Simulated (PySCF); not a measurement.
# C3H7ClGe: electronic excitations at several levels of theory, part 2 of 2

PySCF 2.14.0. Atoms count from 0.

## 9. Excited states and response: PBE0/6-31G*

What the job is given:

```
{"job": {"kind": "uv", "xc": "PBE0", "basis": "6-31G*"}, "charge": 0, "multiplicity": 1}
C     -2.536635    -1.655251    -1.657756
C     -2.329565    -2.266973    -0.489587
C     -1.343432    -3.358284    -0.282130
Cl    -2.130277    -4.782345     0.510004
Ge     0.159276    -2.805181     0.883029
H     -2.006118    -1.964616    -2.563945
H     -3.237791    -0.821993    -1.747312
H     -2.878721    -1.944237     0.403254
H     -0.943113    -3.716221    -1.241801
H      0.924277    -1.654863     0.199804
H      1.088385    -4.009422     1.101257
H     -0.425906    -2.327018     2.221184
```

Method: TDDFT PBE0/6-31G*, vertical, gas phase, core orbitals frozen in the response.

Log:

```text
coarse grid: 46576 points
cycle   1  E = -2654.7912164303  dE = -2.885e-01  |g| = 4.339e-01  |ddm| = 3.158e+00
cycle   2  E = -2654.7896017432  dE =  1.615e-03  |g| = 4.665e-01  |ddm| = 7.780e-01
cycle   3  E = -2654.8243518087  dE = -3.475e-02  |g| = 5.351e-02  |ddm| = 4.125e-01
cycle   4  E = -2654.8249197427  dE = -5.679e-04  |g| = 2.971e-02  |ddm| = 7.817e-02
cycle   5  E = -2654.8251424569  dE = -2.227e-04  |g| = 6.265e-03  |ddm| = 2.868e-02
cycle   6  E = -2654.8251512992  dE = -8.842e-06  |g| = 1.094e-03  |ddm| = 7.270e-03
final grid: 96016 points
cycle   7  E = -2654.8251203302  dE =  1.722e-07  |g| = 1.429e-03  |ddm| = 2.787e-03
cycle   8  E = -2654.8251196762  dE =  6.540e-07  |g| = 2.135e-03  |ddm| = 3.126e-03
cycle   9  E = -2654.8251208655  dE = -1.189e-06  |g| = 2.394e-04  |ddm| = 1.856e-03
cycle  10  E = -2654.8251208807  dE = -1.521e-08  |g| = 4.367e-05  |ddm| = 2.725e-04
cycle  11  E = -2654.8251208812  dE = -4.852e-10  |g| = 3.631e-06  |ddm| = 4.361e-05
converged SCF energy = -2654.8251208812

Static polarisability (au): isotropic 68.374, principal 54.716 63.847 86.558

Singlet excitations
state   eV       nm        f      main configurations
  1   6.1171    202.7   0.07489   H->L 0.61, H-1->L 0.30
  2   6.6456    186.6   0.03195   H->L+1 0.40, H-1->L 0.39, H-2->L 0.12
  3   6.8643    180.6   0.12830   H->L+1 0.45, H-2->L 0.38, H->L 0.09
  4   7.1429    173.6   0.25269   H-2->L 0.40, H-1->L+1 0.19, H->L 0.17
  5   7.4237    167.0   0.07939   H-1->L+1 0.69, H-1->L 0.13
  6   7.8108    158.7   0.00712   H-2->L+1 0.63, H->L+2 0.26
  7   7.9152    156.6   0.02294   H->L+2 0.62, H-2->L+1 0.23
  8   8.2540    150.2   0.01253   H-4->L 0.51, H-5->L 0.33, H->L+3 0.09
  9   8.2952    149.5   0.02057   H-3->L 0.92
 10   8.3336    148.8   0.02093   H->L+3 0.80

Triplet excitations (Tamm-Dancoff, eV): 4.1098 5.6507 6.1561 6.4430
```

Wall time 13 s (1 thread of Arm Neoverse V1, shared host); peak memory 0.59 GiB.

Key values: HOMO -7.34 eV, LUMO -0.24 eV; lowest singlet 6.12 eV.

## 10. TDDFT and polarisability: PBE0/def2-SVP

Settings changed since step 9:

```diff
@@ -1,2 +1,2 @@
-{"job": {"kind": "uv", "xc": "PBE0", "basis": "6-31G*"}, "charge": 0, "multiplicity": 1}
+{"job": {"kind": "uv", "xc": "PBE0", "basis": "def2-SVP"}, "charge": 0, "multiplicity": 1}
 C     -2.536635    -1.655251    -1.657756
```

With the program's defaults for keys left out, this is: TDDFT PBE0/def2-SVP, vertical, gas phase, core orbitals frozen in the response.

Log:

```text
coarse grid: 46576 points
cycle   1  E = -2654.6131107549  dE = -3.393e-01  |g| = 4.241e-01  |ddm| = 3.451e+00
cycle   2  E = -2654.6088558289  dE =  4.255e-03  |g| = 4.629e-01  |ddm| = 8.097e-01
cycle   3  E = -2654.6439132109  dE = -3.506e-02  |g| = 6.255e-02  |ddm| = 4.489e-01
cycle   4  E = -2654.6447798675  dE = -8.667e-04  |g| = 3.010e-02  |ddm| = 8.931e-02
cycle   5  E = -2654.6450029098  dE = -2.230e-04  |g| = 6.091e-03  |ddm| = 2.978e-02
cycle   6  E = -2654.6450115106  dE = -8.601e-06  |g| = 1.164e-03  |ddm| = 8.053e-03
final grid: 96016 points
cycle   7  E = -2654.6449758349  dE =  3.044e-07  |g| = 1.645e-03  |ddm| = 3.174e-03
cycle   8  E = -2654.6449749055  dE =  9.294e-07  |g| = 2.507e-03  |ddm| = 3.801e-03
cycle   9  E = -2654.6449765379  dE = -1.632e-06  |g| = 2.164e-04  |ddm| = 2.304e-03
cycle  10  E = -2654.6449765502  dE = -1.232e-08  |g| = 3.587e-05  |ddm| = 2.382e-04
cycle  11  E = -2654.6449765506  dE = -3.365e-10  |g| = 3.946e-06  |ddm| = 4.362e-05
converged SCF energy = -2654.6449765506

Static polarisability (au): isotropic 71.128, principal 57.943 66.272 89.170

Singlet excitations
state   eV       nm        f      main configurations
  1   6.0608    204.6   0.07053   H->L 0.63, H-1->L 0.32
  2   6.6542    186.3   0.05382   H-2->L 0.40, H-1->L 0.37, H->L 0.10
  3   6.9130    179.3   0.04486   H->L+1 0.78, H-2->L 0.17
  4   7.1921    172.4   0.36290   H-2->L 0.35, H->L 0.20, H-1->L 0.20
  5   7.4993    165.3   0.04644   H-1->L+1 0.79
  6   7.7672    159.6   0.00268   H->L+2 0.82
  7   7.9015    156.9   0.00811   H-2->L+1 0.73
  8   8.1283    152.5   0.01238   H-4->L 0.43, H-5->L 0.36, H->L+3 0.08
  9   8.1601    151.9   0.01642   H-3->L 0.93
 10   8.2008    151.2   0.03097   H->L+3 0.75

Triplet excitations (Tamm-Dancoff, eV): 4.1070 5.6885 6.1882 6.5094
```

Wall time 16 s (1 thread of Arm Neoverse V1, shared host); peak memory 0.64 GiB.

This run: HOMO -7.43 eV, LUMO -0.37 eV; lowest singlet 6.06 eV.

## 11. TDDFT and polarisability: PBE0/def2-TZVP

Settings changed since step 10:

```diff
@@ -1,2 +1,2 @@
-{"job": {"kind": "uv", "xc": "PBE0", "basis": "def2-SVP"}, "charge": 0, "multiplicity": 1}
+{"job": {"kind": "uv", "xc": "PBE0", "basis": "def2-TZVP"}, "charge": 0, "multiplicity": 1}
 C     -2.536635    -1.655251    -1.657756
```

With the program's defaults for keys left out, this is: TDDFT PBE0/def2-TZVP, vertical, gas phase, core orbitals frozen in the response.

Log:

```text
coarse grid: 46576 points
cycle   1  E = -2655.1433111550  dE = -2.927e-01  |g| = 6.748e-01  |ddm| = 2.583e+00
cycle   2  E = -2655.1301608446  dE =  1.315e-02  |g| = 7.768e-01  |ddm| = 7.519e-01
cycle   3  E = -2655.1911429432  dE = -6.098e-02  |g| = 5.295e-02  |ddm| = 4.163e-01
cycle   4  E = -2655.1913587687  dE = -2.158e-04  |g| = 4.595e-02  |ddm| = 7.546e-02
cycle   5  E = -2655.1918943581  dE = -5.356e-04  |g| = 7.170e-03  |ddm| = 3.165e-02
cycle   6  E = -2655.1919060756  dE = -1.172e-05  |g| = 1.647e-03  |ddm| = 8.082e-03
cycle   7  E = -2655.1919065626  dE = -4.870e-07  |g| = 3.935e-04  |ddm| = 1.607e-03
final grid: 96016 points
cycle   8  E = -2655.1918809297  dE = -5.722e-08  |g| = 5.262e-04  |ddm| = 3.986e-03
cycle   9  E = -2655.1918808695  dE =  6.014e-08  |g| = 7.444e-04  |ddm| = 8.680e-04
cycle  10  E = -2655.1918809928  dE = -1.233e-07  |g| = 4.122e-05  |ddm| = 4.810e-04
cycle  11  E = -2655.1918809932  dE = -4.211e-10  |g| = 1.039e-05  |ddm| = 4.457e-05
converged SCF energy = -2655.1918809932

Static polarisability (au): isotropic 81.005, principal 65.324 78.967 98.724

Singlet excitations
state   eV       nm        f      main configurations
  1   5.9203    209.4   0.08023   H->L 0.67, H-1->L 0.27
  2   6.5221    190.1   0.05713   H-1->L 0.45, H-2->L 0.22, H->L+1 0.19
  3   6.7420    183.9   0.09848   H->L+1 0.68, H-2->L 0.23
  4   6.9880    177.4   0.28325   H-2->L 0.46, H-1->L 0.16, H->L 0.15
  5   7.3361    169.0   0.05372   H-1->L+1 0.72, H-1->L 0.09
  6   7.4645    166.1   0.00655   H->L+2 0.76
  7   7.7219    160.6   0.00909   H->L+3 0.57, H-2->L+1 0.29
  8   7.7711    159.5   0.05784   H-2->L+1 0.47, H->L+3 0.28, H->L+2 0.10
  9   7.9638    155.7   0.00569   H->L+4 0.70, H-4->L 0.10, H-5->L 0.09
 10   8.0123    154.7   0.01547   H-3->L 0.94

Triplet excitations (Tamm-Dancoff, eV): 4.0843 5.5410 6.0599 6.3709
```

It took 40 s on 1 thread of Arm Neoverse V1, shared host; peak memory 0.85 GiB.

In short: HOMO -7.50 eV, LUMO -0.57 eV; lowest singlet 5.92 eV.

## 12. Run by run: electronic excitations

Excitations and ground-state properties, with basis size and wall time:

| run | lowest singlet (eV) | brightest (eV) | f | gap (eV) | α (Å³) | μ (D) | functions | time |
| --- | --- | --- | --- | --- | --- | --- | --- | --- |
| PBE/def2-SVPD | 5.20 | 6.44 | 0.178 | 4.80 | 13.14 | 1.76 | 181 | 2.7 min |
| B3LYP/def2-SVPD | 5.78 | 6.81 | 0.312 | 6.47 | 12.80 | 1.83 | 181 | 2.7 min |
| PBE0/def2-SVPD | 5.92 | 6.96 | 0.265 | 6.91 | 12.65 | 1.85 | 181 | 100 s |
| BHandHLYP/def2-SVPD | 6.39 | 7.10 | 0.220 | 8.94 | 12.36 | 1.93 | 181 | 94 s |
| CAM-B3LYP/def2-SVPD | 6.20 | 6.98 | 0.201 | 9.30 | 12.56 | 1.87 | 181 | 1.8 min |
| wB97X-D/def2-SVPD | 6.21 | 7.06 | 0.235 | 10.49 | 12.52 | 1.90 | 181 | 1.8 min |
| LC-wPBE/def2-SVPD | 6.53 | 7.33 | 0.229 | 11.78 | 12.18 | 1.91 | 181 | 2.4 min |
| PBE0/6-31G* | 6.12 | 7.14 | 0.253 | 7.10 | 10.13 | 1.94 | 106 | 13 s |
| PBE0/def2-SVP | 6.06 | 7.19 | 0.363 | 7.06 | 10.54 | 1.65 | 127 | 16 s |
| PBE0/def2-TZVP | 5.92 | 6.99 | 0.283 | 6.93 | 12.00 | 1.73 | 220 | 40 s |

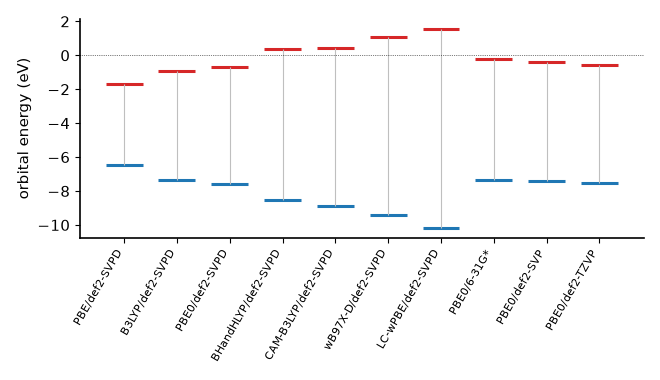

HOMO (blue) and LUMO (red) run by run.

## 13. Results

The summary covers parts 1 to 2.

| quantity | value |
| --- | --- |
| lowest singlet (PBE/def2-SVPD) | 5.20 eV (238 nm), f = 0.034 |
| brightest single state of those computed | state 5, 6.44 eV, f = 0.178 |
| lowest triplet | 4.12 eV |
| vertical ionisation energy (ΔSCF) | 9.18 eV |
| vertical electron affinity (ΔSCF) | -0.73 eV (unbound: the value hangs on the basis) |
| range of the lowest singlet | 5.20 to 6.53 eV |

What this shows: Single values in the summary come from the first sound run of each kind (PBE/def2-SVPD), which need not be the best level. The lowest singlet, at 5.20 eV, is HOMO→LUMO 0.62, HOMO−1→LUMO 0.35 and is weak; of the 10 states computed, the strongest absorption comes from state 5 at 6.44 eV. The lowest triplet lies 1.08 eV below the lowest singlet (triplets in Tamm-Dancoff, singlets in full TDDFT). ΔSCF puts the ionisation energy at 9.18 eV, 2.71 eV above −ε(HOMO). The lowest singlet runs from 5.20 eV (PBE/def2-SVPD) to 6.53 eV (LC-wPBE/def2-SVPD), while the orbital gap spans 4.80 to 11.78 eV. The lowest state need not be the same one in every run.
